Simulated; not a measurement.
# YS3: which structure is lowest, part 2 of 4

Which of 2 starting structures gives the lowest energy for YS3? Each is relaxed alike.

DFT PBE, scalar-relativistic, plane waves, PAW.

## Step 4: The relaxation (candidate A)

Contents of input.yaml:

```yaml
crystal:
  lattice:
    - [-1.8696511783, 1.8696511783, 5.6908019242]
    - [1.8696511783, -1.8696511783, 5.6908019242]
    - [1.8696511783, 1.8696511783, -5.6908019242]
  atoms:
    - { symbol: "Y", position: [0.0, 0.0, 0.0] }
    - { symbol: S, position: [0.5, 0.5, 0.0] }
    - { symbol: S, position: [0.25, 0.75, 0.5] }
    - { symbol: S, position: [0.75, 0.25, 0.5] }
basis:
  ecutwfc: 420
kpoints:
  mp_grid: { grid: [18, 18, 18] }
hamiltonian:
  xc: pbe
scf:
  occupations: { method: gaussian, width: 0.1 }
output:
  forces: true
  stress: true
  eigenvalues: true
relax:
  adjacent_minimum: "off"
  f_tol: 0.01
  max_steps: 80
  cell: { stress_tol: 0.05 }
```

Command:

```console
$ dft run input.yaml --threads 1 --pin off --max-ram 2560MiB --backend cpu --events-out ev --progress --plain --runs-dir out
```

Output:

```text
Warning: RAYON_NUM_THREADS=1 ignored (pool sized by the plan → 1); use --threads N
basis.fft_grid_basis auto: the FFT boxes are laid along the combinations [[1, 0, 1], [0, 1, 1], [0, 0, 1]] of the cell's own vectors, 3.739, 3.739 and 6.275 Å long. The dense box has 25×25×45 points. Along the cell's own vectors, as sized, it would have 45×45×45, 3.24 times as many. Of the 16 symmetry operations that the crystal satisfies within crystal.symmetry.tolerance (time reversal apart; of a slab, those that keep its plane) the dense box along the cell's own vectors carries 16, and the one as laid loses 12 of those. basis.fft_grid_basis: typed keeps the cell's own vectors: state it where this run's energies or levels are differenced outside the engine with another run's, or held beside a run that keeps those vectors.
Engine: dft, aarch64-unknown-linux-gnu
Pseudopotentials: kind: paw
Pseudopotential: Y, paw, valence charge 11, recommended cutoff 420 eV (normal), Y.paw
Pseudopotential: S, paw, valence charge 6, recommended cutoff 420 eV (normal), S.paw
Functional definition: PBE
  parameter kappa = 0.804
  parameter beta = 0.06672455060314922
  exchange = pbe_x(kappa = kappa, mu = beta*pi^2/3)
  correlation = pbe_c(beta = beta)
Crystal: 4 atoms, lattice volume = 79.571 Å³
Basis set: ecut = 420 eV, 1567 PW (Γ), FFT grids on a1+a3, a2+a3, a3, exchange–correlation on 50×50×90 points (8 copies of the dense FFT grid, shifted against one another)
Bands: 19, of which v1, the nominal top of the filled ones, is band 15 counted from 1 (14 counted from 0)
Symmetry: 16 space group operations
Space group: I4/mmm (ITA 139), of the structure as read, at distance tolerance 4.3e-5 Å
k-points: 480 of 5832
Non-local potential: Y, projectors of the file, l = 0: 3, l = 1: 2, l = 2: 2, l = 3: 1
Non-local potential: S, projectors of the file, l = 0: 2, l = 1: 2, l = 2: 2
PAW form: soft (Blöchl's): semilocal exchange-correlation on the pseudo side does not see the compensation charge
PAW one-centre angular grid: Y, 590 points (default); XC on 64 Gauss nodes
PAW one-centre angular grid: S, 110 points (default); XC on 64 Gauss nodes
Initial density: superposition of atomic densities (neutral atoms: chi_scale 0, normalization atom), corrected by the library's trained network
Initial wavefunctions: pseudopotential atomic-orbital guess
Functional: x = pbe(κ = 0.804, μ = 0.2195149727645171), c = pbe(β = 0.06672455060314922)
SCF iter   1: F=—  HF=-6558.266434 eV  |F-HF|=—  |Δ(HF+E_count)|=         —  Δρ=6.92e-3  dr2=1.51e-1  ethr=1.77e-3  ⟨swp⟩=5.9  Hψ=43275  notcnv=0
preconditioner: auto → Kerker (q_TF=auto, 2.306 Å⁻¹)  [metal: Δε(μ)=0.051 eV  Ē_g=8.202 eV  σ=0.100 eV  W_gap=0.27  n_scr=12 (ndim 8)  ℏωp=19.1 eV  f_vac=0.000  D(μ)=0.66/eV (n_scr^D=2)]
SCF iter   2: F=—  HF=-6558.237162 eV  |F-HF|=—  |Δ(HF+E_count)|=   2.93e-2  Δρ=3.71e-3  dr2=5.97e-2  ethr=5.22e-4  ⟨swp⟩=1.0  Hψ=12960  notcnv=0
SCF iter   3: F=—  HF=-6558.221949 eV  |F-HF|=—  |Δ(HF+E_count)|=   1.52e-2  Δρ=1.27e-3  dr2=3.49e-3  ethr=2.06e-4  ⟨swp⟩=2.1  Hψ=11107  notcnv=0  defer=1
SCF iter   4: F=—  HF=-6558.220921 eV  |F-HF|=—  |Δ(HF+E_count)|=   1.03e-3  Δρ=3.53e-4  dr2=4.00e-4  ethr=1.20e-5  ⟨swp⟩=2.3  Hψ=15909  notcnv=0  defer=45
SCF iter   5: F=—  HF=-6558.220842 eV  |F-HF|=—  |Δ(HF+E_count)|=   7.84e-5  Δρ=1.09e-4  dr2=1.13e-5  ethr=1.38e-6  ⟨swp⟩=2.4  Hψ=13148  notcnv=0  defer=46
SCF iter   6: F=—  HF=-6558.220768 eV  |F-HF|=—  |Δ(HF+E_count)|=   7.42e-5  Δρ=3.09e-5  dr2=9.43e-7  ethr=3.89e-8  ⟨swp⟩=2.0  Hψ=14728  notcnv=0  defer=133
SCF iter   7: F=—  HF=-6558.220768 eV  |F-HF|=—  |Δ(HF+E_count)|=   3.79e-7  Δρ=1.15e-5  dr2=2.76e-7  ethr=3.45e-10  ⟨swp⟩=7.6  Hψ=45043  notcnv=0
SCF iter   8: F=-6558.220768 eV  HF=-6558.220768 eV  |F-HF|=5.69e-10  |Δ(HF+E_count)|=   4.86e-8  Δρ=1.21e-6  dr2=1.14e-9  ethr=3.45e-10  ⟨swp⟩=4.0  Hψ=29476  notcnv=0
SCF 1 converged in 8 iterations: F = -6558.220768 eV  dr2 = 1.14e-9
relax step   1: F+E_penalty+E_count = -6558.22076828 eV  Δ(F+E_penalty+E_count) = +0.000e0 eV  max|allowed force component| = 1.183e-30 eV/Å  Δτ_max = 0.0000 Å  P = +0.255 GPa  Ω = 79.571 Å³  (8 SCF iters, dr2 threshold 1.00e-7 eV, accepted)
Crystal: 4 atoms, lattice volume = 82.554 Å³
Basis set: ecut = 420 eV, 1591 PW (Γ), FFT grids on a1+a3, a2+a3, a3, exchange–correlation on 50×50×90 points (8 copies of the dense FFT grid, shifted against one another)
Initial density: handed on by an earlier stage of this run
Initial wavefunctions: those handed on with the density
iter 1 solved again at ethr=1.36e-4 eV; its pass at ethr=3.10e-3 eV (dr2=3.96e-2 eV) is discarded
SCF iter   1: F=—  HF=-6558.242831 eV  |F-HF|=—  |Δ(HF+E_count)|=         —  Δρ=3.54e-3  dr2=3.97e-2  ethr=1.36e-4  ⟨swp⟩=1.0  Hψ=58604  notcnv=0
preconditioner: auto → none  [insulator: Δε(μ)=0.102 eV  Ē_g=8.174 eV  σ=0.100 eV  W_gap=0.53  n_scr=12 (ndim 8)  ℏωp=18.7 eV  f_vac=0.000  D(μ)=0.55/eV (n_scr^D=2)  ε∞_Penn≈6.3]
SCF iter   2: F=—  HF=-6558.232085 eV  |F-HF|=—  |Δ(HF+E_count)|=   1.07e-2  Δρ=1.12e-3  dr2=2.74e-3  ethr=1.36e-4  ⟨swp⟩=2.1  Hψ=11014  notcnv=0
SCF iter   3: F=—  HF=-6558.231329 eV  |F-HF|=—  |Δ(HF+E_count)|=   7.56e-4  Δρ=3.15e-4  dr2=5.36e-5  ethr=9.44e-6  ⟨swp⟩=2.2  Hψ=12706  notcnv=0
SCF iter   4: F=—  HF=-6558.231264 eV  |F-HF|=—  |Δ(HF+E_count)|=   6.49e-5  Δρ=7.54e-5  dr2=4.05e-6  ethr=1.85e-7  ⟨swp⟩=2.1  Hψ=14135  notcnv=0
iter 5 did not close the SCF: its close was put off for the readings that it lacked (scf_convergence_deferred on its scf_iter line)
SCF iter   5: F=-6558.231265 eV  HF=-6558.231265 eV  |F-HF|=1.50e-7  |Δ(HF+E_count)|=   8.74e-7  Δρ=1.86e-5  dr2=1.79e-7  ethr=1.39e-8  ⟨swp⟩=2.0  Hψ=13541  notcnv=0
SCF iter   6: F=-6558.231265 eV  HF=-6558.231265 eV  |F-HF|=1.17e-9  |Δ(HF+E_count)|=   1.97e-7  Δρ=2.37e-6  dr2=3.88e-9  ethr=6.16e-10  ⟨swp⟩=2.5  Hψ=36384  notcnv=0
the search or the solves at the SCF's close seem to have found levels that the self-consistency loop had missed (the run counts 1). By its estimate they hold under 1e-12 electrons; where the run keeps them, the occupations were computed again with them
SCF 2 converged in 6 iterations: F = -6558.231265 eV  dr2 = 3.88e-9
relax step   2: F+E_penalty+E_count = -6558.23126491 eV  Δ(F+E_penalty+E_count) = -1.050e-2 eV  max|allowed force component| = 8.240e-18 eV/Å  Δτ_max = 0.0000 Å  P = -0.962 GPa  Ω = 82.554 Å³  energy of the carried Pulay correction = -6.409e-5 eV  (6 SCF iters, dr2 threshold 4.00e-7 eV, accepted)
Crystal: 4 atoms, lattice volume = 80.712 Å³
iter 1 solved again at ethr=5.19e-5 eV; its pass at ethr=3.10e-3 eV (dr2=1.51e-2 eV) is discarded
SCF iter   1: F=—  HF=-6558.239318 eV  |F-HF|=—  |Δ(HF+E_count)|=         —  Δρ=1.83e-3  dr2=1.50e-2  ethr=5.19e-5  ⟨swp⟩=1.0  Hψ=55678  notcnv=0
preconditioner: auto → Kerker (q_TF=auto, 2.300 Å⁻¹)  [metal: Δε(μ)=0.047 eV  Ē_g=8.200 eV  σ=0.100 eV  W_gap=0.26  n_scr=12 (ndim 8)  ℏωp=18.9 eV  f_vac=0.000  D(μ)=0.47/eV (n_scr^D=0)]
SCF iter   2: F=—  HF=-6558.237020 eV  |F-HF|=—  |Δ(HF+E_count)|=   2.30e-3  Δρ=1.10e-3  dr2=6.77e-3  ethr=5.17e-5  ⟨swp⟩=1.0  Hψ=9120  notcnv=0
SCF iter   3: F=—  HF=-6558.235053 eV  |F-HF|=—  |Δ(HF+E_count)|=   1.97e-3  Δρ=3.96e-4  dr2=5.10e-4  ethr=2.33e-5  ⟨swp⟩=2.1  Hψ=11042  notcnv=0
SCF iter   4: F=—  HF=-6558.234891 eV  |F-HF|=—  |Δ(HF+E_count)|=   1.61e-4  Δρ=1.02e-4  dr2=1.05e-5  ethr=1.76e-6  ⟨swp⟩=2.4  Hψ=12935  notcnv=0
SCF iter   5: F=—  HF=-6558.234811 eV  |F-HF|=—  |Δ(HF+E_count)|=   8.09e-5  Δρ=2.15e-5  dr2=4.23e-7  ethr=3.61e-8  ⟨swp⟩=2.5  Hψ=15946  notcnv=0
SCF iter   6: F=-6558.234811 eV  HF=-6558.234811 eV  |F-HF|=1.17e-8  |Δ(HF+E_count)|=   1.95e-7  Δρ=4.81e-6  dr2=2.09e-8  ethr=1.38e-9  ⟨swp⟩=5.2  Hψ=38685  notcnv=0
SCF 3 converged in 6 iterations: F = -6558.234811 eV  dr2 = 2.09e-8
relax step   3: F+E_penalty+E_count = -6558.23481075 eV  Δ(F+E_penalty+E_count) = -3.546e-3 eV  max|allowed force component| = 4.337e-18 eV/Å  Δτ_max = 0.0000 Å  P = +0.536 GPa  Ω = 80.712 Å³  energy of the carried Pulay correction = -1.983e-5 eV  (6 SCF iters, dr2 threshold 4.00e-7 eV, accepted)
Crystal: 4 atoms, lattice volume = 81.133 Å³
iter 1 solved again at ethr=2.23e-6 eV; its pass at ethr=3.10e-3 eV (dr2=6.46e-4 eV) is discarded
SCF iter   1: F=—  HF=-6558.236092 eV  |F-HF|=—  |Δ(HF+E_count)|=         —  Δρ=4.39e-4  dr2=6.95e-4  ethr=2.23e-6  ⟨swp⟩=2.0  Hψ=54744  notcnv=0
preconditioner: auto → none  [insulator: Δε(μ)=0.099 eV  Ē_g=8.197 eV  σ=0.100 eV  W_gap=0.50  n_scr=12 (ndim 8)  ℏωp=18.9 eV  f_vac=0.000  D(μ)=0.53/eV (n_scr^D=2)  ε∞_Penn≈6.3]
SCF iter   2: F=—  HF=-6558.235878 eV  |F-HF|=—  |Δ(HF+E_count)|=   2.14e-4  Δρ=1.29e-4  dr2=4.21e-5  ethr=2.23e-6  ⟨swp⟩=2.2  Hψ=12867  notcnv=0
SCF iter   3: F=—  HF=-6558.235783 eV  |F-HF|=—  |Δ(HF+E_count)|=   9.59e-5  Δρ=3.57e-5  dr2=7.13e-7  ethr=1.45e-7  ⟨swp⟩=2.0  Hψ=12589  notcnv=0
iter 4 did not close the SCF: its close was put off for the readings that it lacked (scf_convergence_deferred on its scf_iter line)
SCF iter   4: F=-6558.235783 eV  HF=-6558.235783 eV  |F-HF|=1.01e-8  |Δ(HF+E_count)|=   2.84e-7  Δρ=7.68e-6  dr2=5.15e-8  ethr=2.46e-9  ⟨swp⟩=2.0  Hψ=14719  notcnv=0
iter 5 did not close the SCF: its close was put off for the readings that it lacked (scf_convergence_deferred on its scf_iter line)
SCF iter   5: F=-6558.235783 eV  HF=-6558.235783 eV  |F-HF|=4.48e-10  |Δ(HF+E_count)|=   1.11e-8  Δρ=1.14e-6  dr2=1.30e-9  ethr=1.77e-10  ⟨swp⟩=2.1  Hψ=13881  notcnv=0
SCF iter   6: F=-6558.235783 eV  HF=-6558.235783 eV  |F-HF|=1.82e-12  |Δ(HF+E_count)|=  1.66e-10  Δρ=2.97e-7  dr2=3.90e-11  ethr=4.48e-12  ⟨swp⟩=1.1  Hψ=25698  notcnv=0
SCF 4 converged in 6 iterations: F = -6558.235783 eV  dr2 = 3.90e-11
relax step   4: F+E_penalty+E_count = -6558.23578284 eV  Δ(F+E_penalty+E_count) = -9.721e-4 eV  max|allowed force component| = 3.469e-18 eV/Å  Δτ_max = 0.0000 Å  P = -0.016 GPa  Ω = 81.133 Å³  energy of the carried Pulay correction = -3.123e-5 eV  (6 SCF iters, dr2 threshold 4.00e-7 eV, accepted)
Initial wavefunctions: pseudopotential atomic-orbital guess (no wavefunctions were taken with the density)
iter 1 solved again at ethr=3.03e-7 eV; its pass at ethr=3.10e-3 eV (dr2=8.78e-5 eV) is discarded
SCF iter   1: F=—  HF=-6558.235901 eV  |F-HF|=—  |Δ(HF+E_count)|=         —  Δρ=1.44e-5  dr2=1.47e-8  ethr=3.03e-7  ⟨swp⟩=3.3  Hψ=70495  notcnv=0
eigensolver tolerance schedule: the retry pair's looser diagonalisation over-reported the residual by 5963.20 of it (diagonalisation noise at 1.39 of the residual, at the tolerance the schedule requests for it); recorded, not acted on — ethr = c·dr2/N_el stays at c = 1.0e-1
preconditioner: auto → Kerker (q_TF=auto, 2.298 Å⁻¹)  [metal: Δε(μ)=0.088 eV  Ē_g=8.192 eV  σ=0.100 eV  W_gap=0.44  n_scr=12 (ndim 8)  ℏωp=18.9 eV  f_vac=0.000  D(μ)=0.52/eV (n_scr^D=2)]
SCF iter   2: F=—  HF=-6558.235819 eV  |F-HF|=—  |Δ(HF+E_count)|=   8.24e-5  Δρ=7.40e-6  dr2=3.89e-9  ethr=5.07e-11  ⟨swp⟩=2.6  Hψ=17021  notcnv=0
SCF iter   3: F=—  HF=-6558.235819 eV  |F-HF|=—  |Δ(HF+E_count)|=   1.54e-7  Δρ=6.78e-7  dr2=1.49e-10  ethr=1.34e-11  ⟨swp⟩=2.0  Hψ=15480  notcnv=0
SCF iter   4: F=-6558.235819 eV  HF=-6558.235819 eV  |F-HF|=7.28e-12  |Δ(HF+E_count)|=  5.26e-10  Δρ=2.05e-7  dr2=2.47e-11  ethr=1.00e-12  ⟨swp⟩=4.4  Hψ=33680  notcnv=0
SCF 5 converged in 4 iterations: F = -6558.235819 eV  dr2 = 2.47e-11
relax step   5: F+E_penalty+E_count = -6558.23581885 eV  Δ(F+E_penalty+E_count) = -3.602e-5 eV  max|allowed force component| = 1.183e-30 eV/Å  Δτ_max = 0.0000 Å  P = -0.016 GPa  Ω = 81.133 Å³  stress off target by 3.13e-2 GPa  SCF on the basis re-selected at this cell (its energy is not comparable with the rows above)  (4 SCF iters)
basis re-selected at this cell: Δ(F+E_penalty+E_count) = -3.602e-5 eV, ΔP = +0.000 GPa vs the last step (what re-selecting the basis moved, of the pressure what is left beyond the Pulay correction that the steps carried, after the strain that the cell walked since its last selection, with what the two solves' SCF thresholds leave and, on support functions, any second-order correction that the steps lacked; it is no measure of the basis error at this ecutwfc). This SCF's stress stands 3.13e-2 GPa from its target on what of the cell is left free (relax.cell.stress_tol is 5.00e-2 GPa) and its largest allowed force component is 1.18e-30 eV/Å (relax.f_tol is 1.00e-2 eV/Å): within both
SCF converged after 4 iterations
Free energy (F): -6558.235819 eV
Harris-Foulkes:  -6558.235819 eV  (|F-HF|=7.28e-12)
Internal energy: -6558.233213 eV  (E = F + TS)
E sigma→0 (E₀):  -6558.234516 eV
Entropy (-TS):   -0.002606 eV (-0.651 meV/atom)
Fermi energy:    8.529618 eV
--- Per-component energies (eV) ---
  E_band       = -91.020581
  E_kinetic    = 621.985503
  E_local      = -853.142095  (includes V_loc(G=0)·N_el)
  E_nonlocal   = 136.051179
  E_hartree    = 266.574266
  E_xc         = -464.581285
  E_vxc        = -461.355978  (∫ρ·V_xc dr)
  E_paw        = -4625.806006  (= ΣΔE_a)
  E_vpaw       = -67.707680  (= ΣTr[D̂ρ^β])
  E_aug_tail   = 0.000008  (compensation charges beyond the density's cutoff)
  E_ewald      = -1639.314783
  E_smearing   = -0.002606  (= −TS)
  E_closure    = 0.000000  (closes the sum)
  Σ components = -6558.235819   (vs F -6558.235819, Δ=0.00e0)
--- Forces (eV/Å), atoms counted from 1 ---
  atom   1  Y     -0.00000000     0.00000000     0.00000000
  atom   2  S      0.00000000     0.00000000    -0.00000000
  atom   3  S      0.00000000     0.00000000     0.00000000
  atom   4  S      0.00000000     0.00000000     0.00000000
  max |Σ_I F_I| component: 1.58e-30 eV/Å
--- Stress (GPa, compression-positive) ---
       -0.031331       0.000000      -0.000000
        0.000000      -0.031331      -0.000000
        0.000000       0.000000       0.014846
  P = ⅓ Tr σ = -0.0159 GPa (-0.159 kbar)
--- Band table (eV; the first three rows and the last of 480) ---
  k-point 0: bands = ["-34.2139", "-14.2623", "-14.1078", "-14.1078", "-6.2458", "-4.0066", "-0.8912", "3.4408", "4.4241", "4.4241", "6.9149", "6.9149", "7.2915", "8.2132", "9.8599", "10.9434", "11.0441", "11.1190", "11.1190"]
  k-point 1: bands = ["-34.2129", "-14.2607", "-14.1195", "-14.1146", "-6.1916", "-3.9541", "-1.0362", "3.4697", "4.3353", "4.6687", "6.5357", "6.5468", "7.7096", "8.2148", "9.8579", "10.5749", "11.1284", "11.1524", "11.2335"]
  k-point 2: bands = ["-34.2101", "-14.2564", "-14.1513", "-14.1343", "-6.0314", "-3.8134", "-1.4014", "3.5444", "4.1145", "5.3306", "5.7877", "6.0981", "8.1673", "8.2113", "9.4769", "9.9687", "11.1829", "11.2499", "11.6223"]
  k-point 479: bands = ["-34.2139", "-14.2675", "-14.1079", "-14.1079", "-6.1040", "-4.2303", "-0.9026", "4.2748", "4.4285", "4.4285", "6.3961", "7.0472", "7.0472", "8.2278", "8.5593", "10.9018", "10.9018", "10.9549", "11.4916"]
--- Relaxed structure (4 steps of the walk, 4 accepted, 1 SCFs on fresh bases) ---
  F+E_penalty+E_count = -6558.23581885 eV   max|allowed force component| = 1.183e-30 eV/Å   (the final SCF, on the basis selected at the relaxed cell)
  cell:  # Å, volume = 81.1330 Å³
    - [-1.8610891831762364, 1.8610891831762364, 5.856029540131982]
    - [1.8610891831762364, -1.8610891831762364, 5.856029540131982]
    - [1.8610891831762364, 1.8610891831762364, -5.856029540131982]
  atoms:
    - { symbol: Y, position: [8.82955588438748e-35, -1.185294500853856e-34, -6.438132573673464e-36] }
    - { symbol: S, position: [0.5, 0.5, 1.1812112357675035e-34] }
    - { symbol: S, position: [0.24999999999999997, 0.7500000000000001, 0.5000000000000001] }
    - { symbol: S, position: [0.7500000000000001, 0.24999999999999997, 0.5000000000000001] }
```

Run time: 3.2 min. Hardware: 1 thread of Arm Neoverse V2, shared host; peak memory 0.82 GiB.

Relaxation path:

```
step  E - E(step 1) (eV/cell)  largest force component (eV/Å)  pressure (GPa)  volume (Å³)
   1                   0.0000                          0.0000            0.25        79.57
   2                  -0.0105                          0.0000           -0.96        82.55
   3                  -0.0140                          0.0000            0.54        80.71
   4                  -0.0150                          0.0000           -0.02        81.13
   5                  -0.0151                          0.0000           -0.02        81.13
```

Step 1 is the start. Step 5 repeats the geometry before it on a plane-wave basis chosen anew for that cell, so its energy need not be comparable with the rows above.

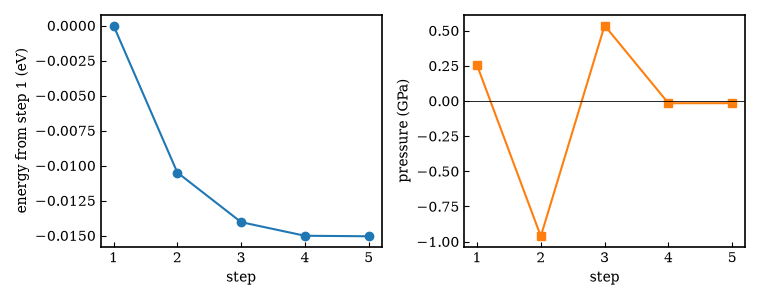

Energy and pressure along the relaxation.

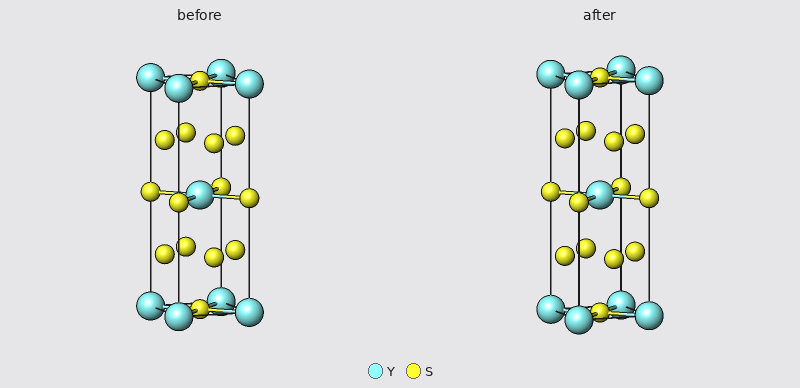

Before and after, at one scale.

Lengths and angles in the start's conventional setting:

|  | before | after | change |
| --- | --- | --- | --- |
| a (Å) | 3.739 | 3.722 | -0.5 % |
| b (Å) | 3.739 | 3.722 | -0.5 % |
| c (Å) | 11.382 | 11.712 | +2.9 % |
| volume (Å³/atom) | 19.89 | 20.28 | +2.0 % |
| shortest distance (Å) | 2.644 | 2.632 | -0.5 % |
| space group (0.01 Å) | I4/mmm | I4/mmm | same |

The run keeps the 16 symmetry operations of the start, so it could not have lowered the symmetry.

## Step 5: The same system, input altered

Contents of input.yaml:

```yaml
crystal:
  lattice:
    - [-1.8610891832, 1.8610891832, 5.8560295401]
    - [1.8610891832, -1.8610891832, 5.8560295401]
    - [1.8610891832, 1.8610891832, -5.8560295401]
  atoms:
    - { symbol: "Y", position: [0.0, 0.0, 0.0] }
    - { symbol: S, position: [0.5, 0.5, 0.0] }
    - { symbol: S, position: [0.25, 0.75, 0.5] }
    - { symbol: S, position: [0.75, 0.25, 0.5] }
basis:
  ecutwfc: 420
kpoints:
  mp_grid: { grid: [18, 18, 18] }
hamiltonian:
  xc: pbe
scf:
  occupations: { method: gaussian, width: 0.1 }
  max_iter: 80
output:
  forces: true
  eigenvalues: true
  stress: true
magnetization:
  spin_polarized: true
  initial_magnetization: 15
```

Command:

```console
$ dft run input.yaml --threads 1 --pin off --max-ram 2560MiB --backend cpu --events-out ev --progress --plain --runs-dir out
```

Output, cut to the lines that bear on the results:

```text
Warning: where an SCF of this run starts from atoms to list the orders of its open shells, Y (site 0, from 0) starts with 1.00 μB on its 4d shell, in the place of the 3.75 μB that the deck gives it: its open shells can hold no more by Hund's first rule. To start from spheres of the given [...]
Warning: RAYON_NUM_THREADS=1 ignored (pool sized by the plan → 1); use --threads N
[...]
[... 4 set-up lines as earlier in the session ...]
[...]
Crystal: 4 atoms, lattice volume = 81.133 Å³
[...]
WARN: the starting moments were not kept: the SCF closed with an absolute magnetisation of 1.9e-6 μB, where they sum to 15 μB in size (4 sites). That is at most 0.1 of that sum. Measured as dr2_m measures the in/out step, that magnetisation stands 2.6e-13 eV from none, at or under the [...]
Free energy (F): -6558.235819 eV
[...]
E sigma→0 (E₀):  -6558.234516 eV
Entropy (-TS):   -0.002606 eV (-0.651 meV/atom)
Fermi energy:    8.529619 eV
[...]
--- Forces (eV/Å), atoms counted from 1 ---
  atom   1  Y     -0.00000000     0.00000000     0.00000000
  atom   2  S     -0.00000000    -0.00000000     0.00000000
  atom   3  S      0.00000000     0.00000000     0.00000000
  atom   4  S      0.00000000     0.00000000     0.00000000
[...]
--- Stress (GPa, compression-positive) ---
       -0.031339       0.000000       0.000000
        0.000000      -0.031339       0.000000
        0.000000      -0.000000       0.014805
  P = ⅓ Tr σ = -0.0160 GPa (-0.160 kbar)
--- Band table (eV; the first three rows and the last of 960) ---
[... band rows left out ...]
[...]
```

Run time: 2.3 min. Hardware: 1 thread of Arm Neoverse V2, shared host; peak memory 1.4 GiB.

## Step 6: Can this result be trusted?

This run ends as converged, with warnings (given moment on shells, seeded moment not kept). Its log warns: «where an SCF of this run starts from atoms to list the orders of its open shells, Y (site 0, from 0) starts with 1.00 μB on its 4d shell ...»

Look at the input: magnetization.spin_polarized is true; magnetization.initial_magnetization is 15. What could go wrong: unrealistic starting moment. The run ends with a total moment of 0.00 μB. No harm here: the energy lies within 1 meV an atom of the sound run's.

To undo it: delete magnetization.spin_polarized and magnetization.initial_magnetization (the default then holds).

| run | ending | energy change | pressure (GPa) | gap (eV) | force (eV/Å) | cycles | time |
| --- | --- | --- | --- | --- | --- | --- | --- |
| step 4 | converged | 0 | 0.0 | 0.00 | 0.00 | - | 3.2 min |
| altered | converged | 0.0 meV/atom | 0.0 | 0.00 | 0.00 | 12 | 2.3 min |

With the changed spin polarisation the energy stays within 0.5 meV/atom: no moment survives, so both runs end on the same non-magnetic state.

## Step 7: Candidate B: BiF3 (D0_3) type (Fm-3m, No. 225)

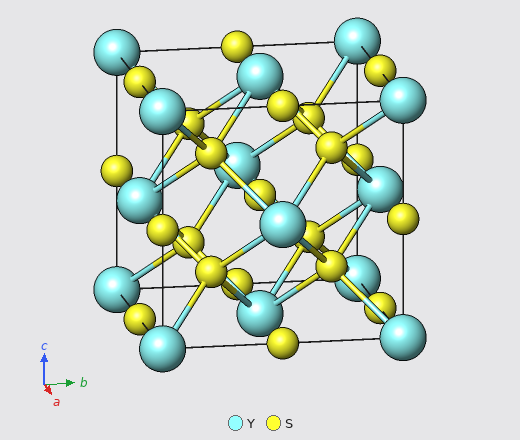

The start of candidate B, seen slightly off an axis (yttrium teal, sulfur yellow); 1×1×1 cells, with atoms on the faces drawn twice.

```
Y S
1.0
     0.00000    3.71621    3.71621
     3.71621    0.00000    3.71621
     3.71621    3.71621    0.00000
Y S
1 3
Cartesian
  0.0000 0.0000 0.0000
  3.7162 3.7162 3.7162
  1.8581 1.8581 1.8581
  5.5743 5.5743 5.5743
```

(Part 2 of 4 ends here.)
